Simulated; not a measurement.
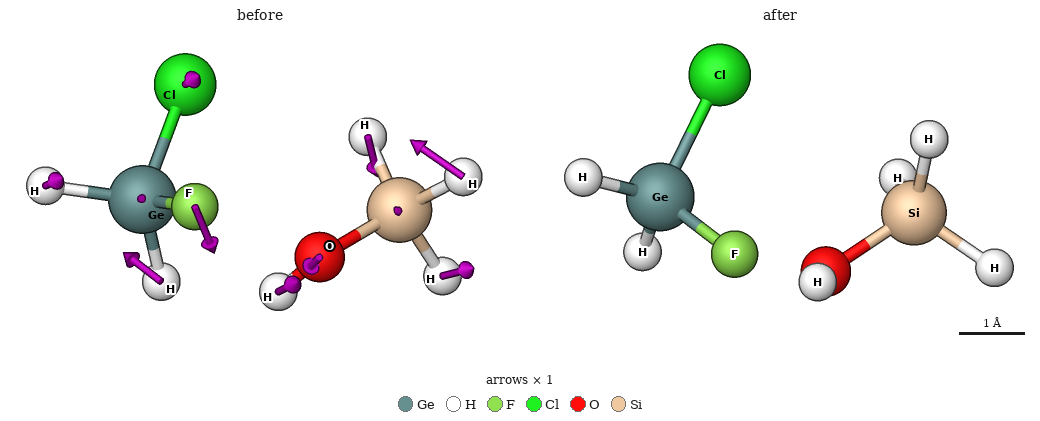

The structure of GeSiH$_{6}$OClF before (left) and after (right) a relaxation, at one scale. The purple arrows give the displacements, at their true length.

The picture is a ball-and-stick view, seen at a tilt.

The run was meant to prepare an end point of a later path (reaction) calculation, from a guessed geometry; whether the relaxed structure still is that end point isn't judged here.

Theory: RKS PBE-D4/def2-SVP. Set-up: no spin polarisation; force threshold 0.03 eV/Å; at most 50 steps.

### Summarise the run.

The energy falls by 0.308 eV in 36 accepted moves (40 points after the start). Largest force component: 0.48 eV/Å at the start, 0.023 eV/Å at the end. The line search rejected the trial steps at points 2, 12, 27, 34 of the run, counted from 0. The largest move after the best rigid fit is that of an H atom, 1.02 Å. By element the largest moves are H 1.02 Å, F 1.00 Å, O 0.67 Å, Cl 0.51 Å, Si 0.13 Å, Ge 0.11 Å. Among the contacts that change: F–Ge 1.747 → 1.778 Å, Ge–H 1.549 → 1.538 Å, H–Si 1.497 → 1.506 Å, H–O 0.988 → 0.980 Å. Among the angles between lasting bonds that change: O–Si–H 113.1° → 106.3°, O–Si–H 105.5° → 112.3°, H–Ge–H 114.1° → 117.9°. Among other motions, groups turn about O–Si by about 130°.

The PBE-D4/def2-SVP relaxation behind this (11 atoms in its input) took 72 s on 4 threads of Arm Neoverse V2, with a peak memory of 0.19 GiB. Command: `dft run input.yaml --threads 4 --pin off --max-ram 5120MiB --backend cpu --events-out ev --progress --plain --runs-dir out`. The host was shared, so the time is rough. The program was a development build.
